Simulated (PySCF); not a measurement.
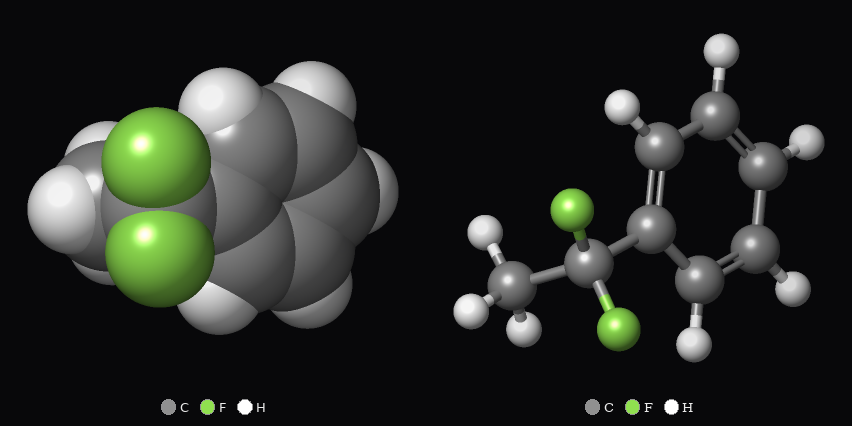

Two views of one molecule.

The computed structure is the end point of a PBE0-D3(BJ)/def2-SVP optimisation. No frequency run is at hand to confirm it as a minimum.

Describe the molecule.

The molecule is C₈H₈F₂. As SMILES it reads `CC(F)(F)c1ccccc1`. Independent rings (smallest set): 1 of 6 members, 1 of them aromatic. Among its groups: C–F bond. Coordination: 2 C tetrahedral; 6 C trigonal planar.

Time and hardware: the PBE0-D3(BJ)/def2-SVP geometry optimisation behind this (18 atoms in its input) took 5.2 min on one thread (processor not recorded).
